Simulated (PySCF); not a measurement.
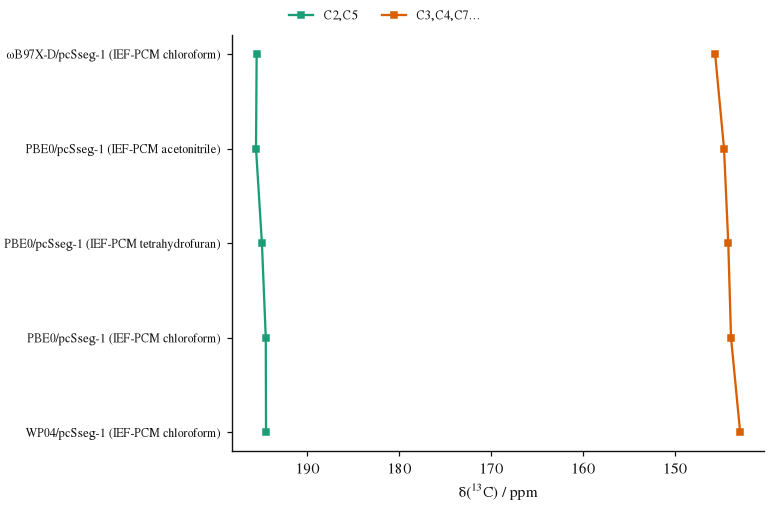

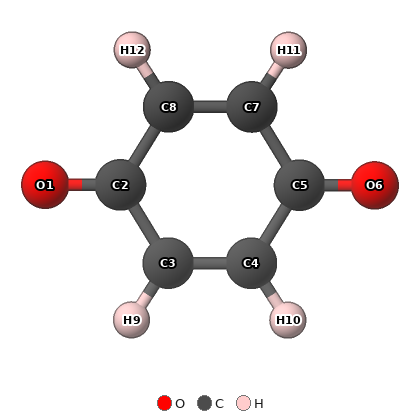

GIAO ¹³C shifts of C₆H₄O₂ (benzoquinone), SMILES O=C1C=CC(=O)C=C1 at several levels, one geometry, PySCF, at a PBE0-D3(BJ)/def2-SVP geometry (no frequency check); values of one conformer, averaged over methyl-type rotors and exact or near symmetry; each against TMS at the same level.

### Which of the plotted signals depends most on the level, and by how much?

That of C3, C4, C7 and C8: from 142.9 ppm (WP04/pcSseg-1 (IEF-PCM chloroform)) to 145.6 ppm (ωB97X-D/pcSseg-1 (IEF-PCM chloroform)), a spread of 2.7 ppm. The steadiest, C2 and C5, moves by 1.1 ppm.

### Do all levels give the signals in the same order?

Yes, the order of the signals is the same at every level.

Cost: 5 timed runs behind this (inputs of 12 atoms) needed 24 to 37 s of wall time each (median 26 s), on one thread of AMD EPYC. The hosts were shared, so the times are rough.
